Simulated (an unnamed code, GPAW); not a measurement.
# A Rh chain with a Se atom bridging one bond: relaxation, then transmission at several levels, part 2 of 4

How well does a Rh chain with a Se atom bridging one bond conduct once its atoms have relaxed, and how much do cheaper levels lose?

GPAW 26.7.0 and the unnamed code; unnamed-code plane waves; relaxation of the junction with the lead ends held; PAW set soft_1 (the session's first sound run).

So far. Step 2 (Relaxing the atoms): The relaxation lowered the energy of the cell by 0.286 eV.

## 3. Plane-wave reference (PBE)

A plane-wave run comes first: its basis does not favour the atoms, so it serves as the reference for the orbital bases.

This step: unnamed-code plane waves; Landauer transmission by layers, zero bias; PAW set soft_1 (unnamed code).

input.yaml

```yaml
crystal:
  lattice:
    - [9.0, 0.0, 0.0]
    - [0.0, 9.0, 0.0]
    - [0.0, 0.0, 37.0]
  atoms:
    - { symbol: Rh, position: [0.5, 0.5, 0.0310810811] }
    - { symbol: Rh, position: [0.5, 0.5, 0.0932432432] }
    - { symbol: Rh, position: [0.5, 0.5, 0.1554054054] }
    - { symbol: Rh, position: [0.5, 0.5, 0.2175675676] }
    - { symbol: Rh, position: [0.5, 0.5, 0.2797297297] }
    - { symbol: Rh, position: [0.5, 0.5, 0.3418918919] }
    - { symbol: Rh, position: [0.5594180772, 0.4550570916, 0.4005061608] }
    - { symbol: Rh, position: [0.4906218731, 0.537549767, 0.4587410014] }
    - { symbol: Se, position: [0.6751707073, 0.5133313173, 0.5000608486] }
    - { symbol: Rh, position: [0.4963772519, 0.4619894679, 0.5414043812] }
    - { symbol: Rh, position: [0.5517473519, 0.5548709361, 0.599553779] }
    - { symbol: Rh, position: [0.5, 0.5, 0.6581081081] }
    - { symbol: Rh, position: [0.5, 0.5, 0.7202702703] }
    - { symbol: Rh, position: [0.5, 0.5, 0.7824324324] }
    - { symbol: Rh, position: [0.5, 0.5, 0.8445945946] }
    - { symbol: Rh, position: [0.5, 0.5, 0.9067567568] }
    - { symbol: Rh, position: [0.5, 0.5, 0.9689189189] }
kpoints:
  mp_grid: { grid: [1, 1, 2] }
hamiltonian:
  xc: pbe
  pseudopotentials: { kind: paw, paw: { folder: soft_1 } }
scf:
  occupations: { method: fermi_dirac, width: 0.1 }
output:
  transmission:
    leads: [[0, 1]]
    e_range: [-2, 2]
    de: 0.025
    kmesh: [1, 1]
    reduced_basis: true
  write_potential: true
  write_density: true
  volumetric_format: npy
```

Launch:

```sh
dft run input.yaml --threads 4 --pin off --max-ram 8192MiB --backend cpu --events-out ev --progress --plain --runs-dir out
```

Numbers of over 12 decimals in the logs are rounded to 6 here.

Log:

```text
[...]
Crystal: 17 atoms, lattice volume = 2997.000 Å³
Basis set: ecut = 420 eV, 58559 PW (Γ)
Bands: 173, of which v1, the nominal top of the filled ones, is band 144 counted from 1 (143 counted from 0)
Symmetry: 1 space group operations
[...]
k-points: 2
[...]
SCF iter   1: F=—  HF=-107869.439591 eV  |F-HF|=—  |Δ(HF+E_count)|=         —  Δρ=2.48e-2  dr2=1.54e1  ethr=3.10e-3  ⟨swp⟩=6.0  Hψ=1278  notcnv=0  defer=3
[...]
SCF iter  12: F=-107866.626443 eV  HF=-107866.626443 eV  |F-HF|=3.28e-8  |Δ(HF+E_count)|=   1.64e-8  Δρ=1.10e-6  dr2=5.38e-8  ethr=3.47e-11  ⟨swp⟩=15.0  Hψ=895  notcnv=0
SCF 1 converged in 12 iterations: F = -107866.626443 eV  dr2 = 5.38e-8
[...]
transmission: 46 of 276 steps passed
transmission: 92 of 276 steps passed
[...]
transmission: 276 of 276 steps passed
WARN: The output density's exchange-correlation potential varies sharply where the density is thin. Do not read a vacuum level from v_tot or v_xc, or from such a field of the output density. On a cell that repeats whose density bears no net charge and no dipole along the vacuum's axis use v_es (v_loc + v_h of the components); under efield.dipole_correction with no amplitude use v_es + v_field, which holds any externa [...]
SCF converged after 12 iterations
Free energy (F): -107866.626443 eV
[...]
Internal energy: -107865.092376 eV  (E = F + TS)
E sigma→0 (E₀):  -107865.859410 eV
Entropy (-TS):   -1.534067 eV (-90.239 meV/atom)
Fermi energy:    -3.089562 eV
[...]
--- Band table (eV) ---
  k-point 0: bands = [... 140 lower, -3.2257, -3.2163, -3.1947, -3.1817, -3.1338, -3.0789, -2.9537, -2.9275, ... 25 higher]
  k-point 1: bands = [... 140 lower, -3.2479, -3.2155, -3.1957, -3.1766, -3.1765, -3.0412, -3.0059, -2.9319, ... 25 higher]
--- Transmission ---
  basis      : 717 plane waves across, 46 finite elements along
  points     : 1, standing for a mesh of 1 x 1
  filling    : by the input's occupations and mesh, since the crystals that have channels conduct as metals do. If one of these is a semiconductor, that mesh has misplaced its level
  energies   : 161 from -2.000000 to 2.000000 eV about the Fermi level, 0.025000 eV apart; the leads are filled to 0.000000 eV, and channels, transmission and decay are at 0.000000 eV
  crystal 0  : Rh1, at the sites [0, 1], period 2.3000 Å, over 27.60 Å; its Hamiltonian steps by up to 8.1 meV
    offset         : up to 0.0000 Å between an atom of the period and one for which it stands
    filled         : 67.3 meV over the level at which it is neutral
    channels       : 4.000000e0 a spin
    conductance    : 3.8945e14 S/m² at 300 K; may be off by some 0.0 % by where its bands' edges are placed, 14.6 % from the distance to neutral
  junction   : crystal 0 to crystal 0, 0.70 to 35.40 Å
    transmission   : 1.572848e0 a spin
    error estimate : 2.569982e-4 a spin from the reduction of the transverse basis, at the most 1.088839e-1 at -1.875000 eV
    conductance    : 1.5274e14 S/m² at 300 K (1.5279e14 on every other energy)
    error estimate : 0.0 % from the energy spacing and 0.0 % from band edges of the leads and from resonances (wavevectors taken as independent; lower de), 0.0 % from the reduction of the transverse basis, 3.1 % from the steps of its leads' Hamiltonians or their offsets (lay more layers), 13.4 % from the distance to neutral
    resistance     : 3.9792e-3 Ω µm² beyond half of each lead's own
```

It took 2.1 min on 4 threads of Arm Neoverse V1, shared host; peak memory 4.7 GiB; 6 min of CPU time.

The column dr2 measures how far the density is from self-consistency, as an energy; F and HF (Harris–Foulkes) agree once it is small.

This step gave:

```
free energy                                             : -107866.6264 eV
lead level                                              : 0 eV from the Fermi level
transmission at the Fermi level (one spin)              : 1.573
open channels of the lead at the Fermi level (one spin) : 4
step of the potential along the lead                    : 8.1 meV
offset of the lead                                      : 0 Å
filling of the lead less its bulk value, in size        : 67.3 meV
conductance                                             : 1.597 G₀
```

One spin. The transmission, zone mean by energy, zero at the Fermi level:

```
energy (eV)  transmission, zone mean
     -2.000                     1.19
     -1.900                     1.33
     -1.800                     1.39
     -1.775                     1.39
     -1.600                     1.31
     -1.400                     1.23
     -1.200                     2.13
     -1.175                     2.15
     -1.000                     1.58
     -0.800                     1.54
     -0.600                     1.43
     -0.400                     1.55
     -0.200                     1.89
     -0.100                     1.95
      0.000                     1.57
      0.200                     1.57
      0.275                     1.78
      0.400                     1.42
      0.600                     1.03
      0.800                    0.908
      1.000                    0.719
      1.200                    0.707
      1.400                    0.368
      1.600                    0.183
      1.800                   0.0948
      2.000                   0.0563
```

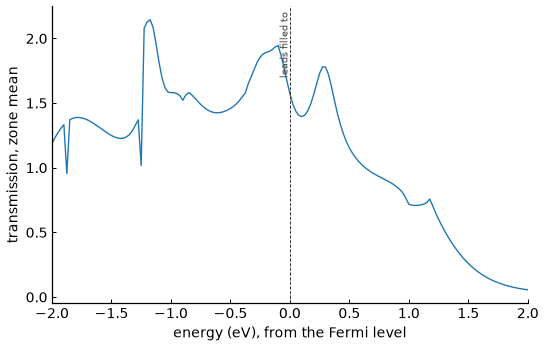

Transmission, zone mean against energy.

One spin. The open channels, zone mean by energy, zero at the Fermi level:

```
energy (eV)  open channels, zone mean
     -2.000                         3
     -1.500                         3
     -1.000                         5
     -0.500                         6
      0.000                         4
      0.500                         4
      1.000                         3
      1.500                         1
      2.000                         1
```

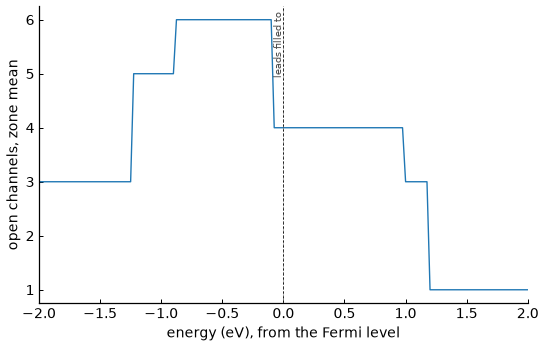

Open channels, zone mean, plotted against energy.

Crystal 0, spin -, k parallel (0, 0); distinct values, listed up to 1.5 1/Å. The Im kz of the slowest decaying states by energy, zero at the Fermi level:

```
energy (eV)  decay 1 (Å⁻¹)  decay 2 (Å⁻¹)  decay 3 (Å⁻¹)  decay 4 (Å⁻¹)
    -2.0000          0.594          0.688          0.688           1.31
    -1.7500          0.523          0.574          0.574           1.29
    -1.5000          0.417          0.418          0.441           1.26
    -1.2500         0.0562         0.0616          0.338           1.23
    -1.0000          0.186           1.21           1.21           1.25
    -0.7500           1.18           1.18           1.22           1.33
    -0.5000           1.15           1.20           1.31           1.44
    -0.2500           1.13           1.17           1.28           1.42
     0.0000          0.220          0.220           1.10           1.14
     0.2500          0.420          0.420           1.07           1.07
     0.5000          0.535          0.535           1.04           1.04
     0.7500          0.619          0.619           1.01           1.01
     1.0000         0.0568          0.685          0.685          0.980
     1.2500         0.0644         0.0670          0.203          0.739
     1.5000          0.132          0.133          0.279          0.784
     1.7500          0.164          0.165          0.336          0.823
     2.0000          0.181          0.181          0.382          0.856
```

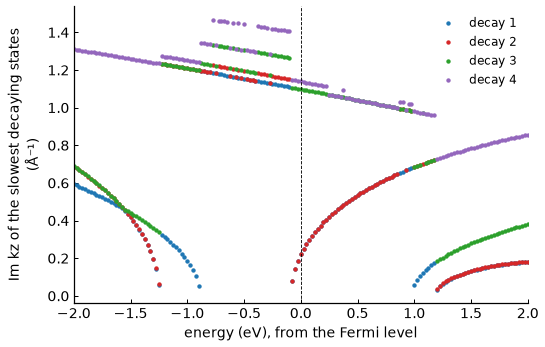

Im kz of the slowest decaying states against energy.

Crystal 0, spin -, k parallel (0, 0). Re kz of states that move upwards against energy, zero at the Fermi level:

```
energy (eV)  channel 1 (Å⁻¹)  channel 2 (Å⁻¹)  channel 3 (Å⁻¹)  channel 4 (Å⁻¹)  channel 5 (Å⁻¹)  channel 6 (Å⁻¹)
     -2.000           -0.721           -0.720            0.678                -                -                -
     -1.500           -0.619           -0.618            0.741                -                -                -
     -1.000           -0.523           -0.522            0.433            0.434            0.807                -
     -0.500           -0.430           -0.430            0.351            0.830            0.830            0.882
      0.000           -0.337           -0.336            0.525            0.971                -                -
      0.500           -0.237           -0.236            0.646             1.09                -                -
      1.000           -0.112           -0.111            0.740                -                -                -
      1.500            0.815                -                -                -                -                -
      2.000            0.880                -                -                -                -                -
```

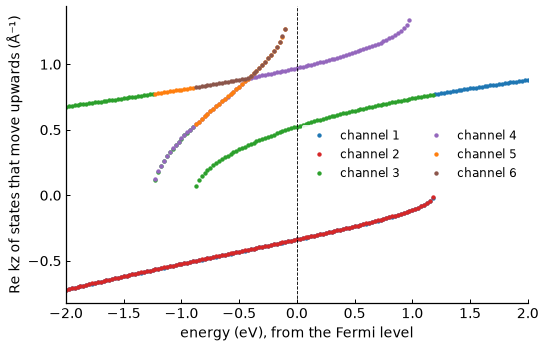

Re kz of states that move upwards, plotted against energy.

The electrostatic potential energy of an electron (with the applied field's), less the Fermi level, planar mean oscillates, so the rows of the table below give means over windows of 2.22 Å about each position, cut where the curve ends. Its first 14 maxima inside the range that stand out by 2 % of the span (Å: eV): 2.4: 4.88, 4.6: 4.89, 7.0: 4.88, 9.2: 4.86, 11.5: 4.83, 13.8: 4.65, 15.8: 4.48, 18.5: 4.04, 21.2: 4.48, 23.2: 4.65, 25.5: 4.83, 27.8: 4.86, 30.0: 4.88, 32.4: 4.89. Its first 14 minima: 1.2: 3.07, 3.4: 3.07, 5.8: 3.06, 8.0: 3.06, 10.4: 3.02, 12.7: 2.98, 14.8: 2.87, 17.0: 2.76, 20.0: 2.76, 22.2: 2.87, 24.3: 2.98, 26.6: 3.02, 29.0: 3.06, 31.2: 3.06.

Electrostatic potential energy of an electron (with the applied field's), less the Fermi level, planar mean against z; means over each step:

```
z (Å)  electrostatic potential energy of an electron (with the applied field's), less the Fermi level, planar mean (eV)
 1.11                                                                                                              3.95
 3.33                                                                                                              3.95
 5.55                                                                                                              3.95
 7.77                                                                                                              3.95
 9.99                                                                                                              3.93
12.21                                                                                                              3.89
14.43                                                                                                              3.74
16.65                                                                                                              3.57
18.87                                                                                                              3.65
21.09                                                                                                              3.61
23.31                                                                                                              3.75
25.53                                                                                                              3.96
27.75                                                                                                              3.99
29.97                                                                                                              4.01
32.19                                                                                                              4.01
34.41                                                                                                              4.01
36.63                                                                                                              3.69
```

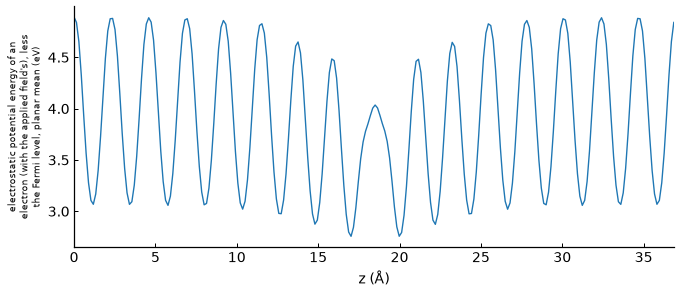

Electrostatic potential energy of an electron (with the applied field's), less the Fermi level, planar mean, plotted against z.

The valence density, planar mean oscillates, so the rows of the table below give means over windows of 2.22 Å about each position, cut where the curve ends. Its first 14 maxima inside the range that stand out by 2 % of the span (Å: e/Å³): 1.2: 0.198, 3.4: 0.198, 5.8: 0.199, 8.0: 0.197, 10.4: 0.199, 12.6: 0.196, 14.8: 0.199, 17.0: 0.200, 18.5: 0.272, 20.0: 0.200, 22.2: 0.199, 24.4: 0.196, 26.6: 0.199, 29.0: 0.197. Its first 14 minima: 2.4: 0.0223, 4.6: 0.0219, 7.0: 0.0221, 9.2: 0.0219, 11.5: 0.0222, 13.8: 0.0260, 15.8: 0.0254, 17.9: 0.0593, 19.1: 0.0595, 21.2: 0.0255, 23.2: 0.0260, 25.5: 0.0222, 27.8: 0.0219, 30.0: 0.0221.

Valence density, planar mean against z; means over each step:

```
z (Å)  valence density, planar mean (e/Å³)
 1.11                               0.0937
 3.33                               0.0937
 5.55                               0.0936
 7.77                               0.0935
 9.99                               0.0932
12.21                               0.0931
14.43                               0.0959
16.65                               0.0997
18.87                                0.131
21.09                                0.101
23.31                               0.0993
25.53                               0.0876
27.75                               0.0875
29.97                               0.0879
32.19                               0.0884
34.41                               0.0891
36.63                                0.120
```

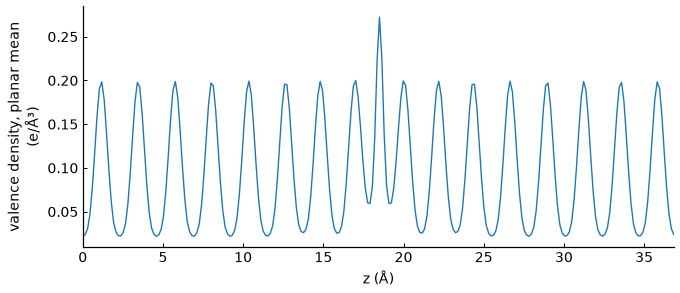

Valence density, planar mean against z.

The largest of the program's own error estimates on the conductance is 13 %. T at the Fermi level is 1.57 of 4 open channels a spin.

(Part 2 of 4 ends here.)

[Logs are printed without paths, hosts, clocks, repeated set-up lines and the standing remarks that a program may print on its own settings, such as how far it seeks lower states.]

[Hosts, paths, dates, database ids (printed as entryN), source tags and the programs' standing remarks are cut or masked in the printed files.]
